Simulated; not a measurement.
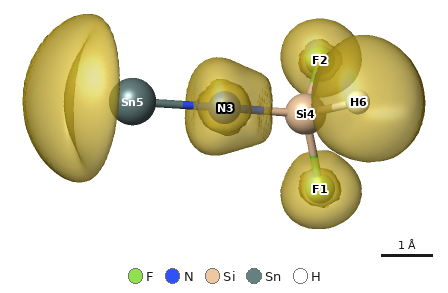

Figure 1: F₂HNSiSn. Isosurface of the electron localisation function at 0.75 (yellow), seen at a tilt. Only the valence region is drawn (cores and ρ < 0.01 e/Å³ removed).

Geometry: B3LYP-D3(BJ)/def2-SVP; core potentials replace the inner electrons of Sn.

All numbers below come from isolated molecule in a Gaussian basis; Kohn-Sham density functional theory, functional PBE0.

```xyz
6

F     1.1061    1.1960   -3.9156
F     1.3488   -0.1893   -1.7603
N     1.8582    2.4913   -1.6312
Si    0.9058    1.2728   -2.3072
Sn    3.0006    3.8056   -0.9149
H    -0.5415    1.4186   -2.0504
```

Identify the bonds, lone pairs and shells in this picture.

The ELF exceeds this value in one region around a hydrogen nucleus, one region on N in which the atom's valence shell and bonds are merged, one lobe on Sn, pointing away from the bonds (lone pairs) and two regions wrapped around F (the valence shell of each).

Values along some short contacts:
Si–F (1.62 Å): the ELF peaks at about 0.85 in the valence shell of F, 0.4 Å from its nucleus, and is about 0.40 at the midpoint. Si–N (1.69 Å): the ELF peaks at about 0.90 between the atoms (a shared but strongly polarised pair).

Run time: the run behind this (6 atoms in its input) took 19 s on one thread of Intel Xeon Platinum 8259CL (Skylake/Cascade Lake). The command was `dft run input.yaml --threads 1 --pin off --max-ram 2610MiB --events-out events.jsonl --progress --plain --runs-dir runs`. The host was shared with other jobs. The program was a development build.
